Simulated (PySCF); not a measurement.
Atomic calculation for Si³⁺

Si³⁺, configuration 1s2 2s2 2p6 3s1, multiplicity 2. Computed at this level: unrestricted HF, x2c-QZVPPall plus 1 even-tempered diffuse shell per l, spin-free X2C-1e, Gaussian nucleus (PySCF).

### Input
```python
from pyscf import gto, scf, dft, mp, cc
import basis_set_exchange as bse
mol = gto.M(atom="Si 0 0 0", charge=3, spin=1, symmetry="D2h",
            basis=gto.basis.parse(bse.get_basis("x2c-QZVPPall", elements=["Si"], fmt="nwchem", augment_diffuse=1)),
            nucmod="G")
mf = scf.UHF(mol).sfx2c1e()
mf.irrep_nelec = {'Ag': (3, 2), 'B1u': (1, 1), 'B2u': (1, 1), 'B3u': (1, 1)}
mf.kernel()
```

The script is an equivalent of what the driver set up; the driver started from orbitals of its own, so the log can be shorter than this script's would be, and it computed the properties (radii, ⟨L²⟩, response) afterwards. It held the occupations shell by shell, which the script's counts by irreducible representation don't always enforce.

Hardware: 1 CPU thread, shared host.

### Log (extracts)
```
damping factor = 0
level_shift factor = 0
DIIS = <class 'pyscf.scf.diis.CDIIS'>
diis_start_cycle = 1
diis_space = 10
diis_damp = 0
SCF conv_tol = 1e-09
SCF conv_tol_grad = None
number electrons alpha = 6  beta = 5
cycle= 1 E= -287.424494558799  delta_E= -2.15e-10  |g|= 3.99e-06  |ddm|= 5.58e-05
converged SCF energy = -287.424494558799  <S^2> = 0.75003778  2S+1 = 2.0000378
```

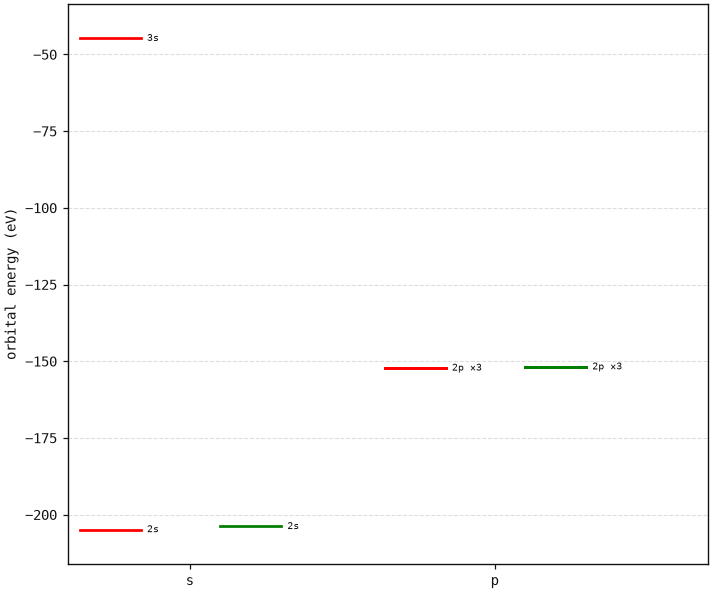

Figure 1. Orbital energies of the mean field, from the top down to −204.9 eV, by angular momentum, α spin at the left of each column and β at the right; ×n counts the orbitals under one label. The highest filled orbital is 3s α at −44.8 eV, the lowest empty one s β at −31.8 eV.

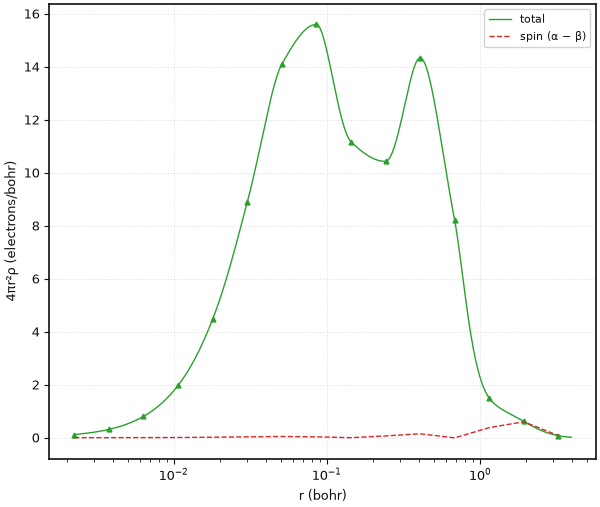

Figure 2. Spherically averaged radial density 4πr²ρ of the mean field and its spin part; markers are the stored points, which are sparse, and the line is a monotone interpolation between them. The largest stored value is 15.6 electrons/bohr at r = 0.085 bohr. Root-mean-square radii of the shells: 1s 0.129, 2p 0.596, 2s 0.611, 3s 1.99 bohr.

### Results in brief

- outcome: converged
- total energy: −287.424495 hartree
- ⟨S²⟩: 0.750
- SCF iterations: 1
- CPU time: 0.67 s (integrals apart)
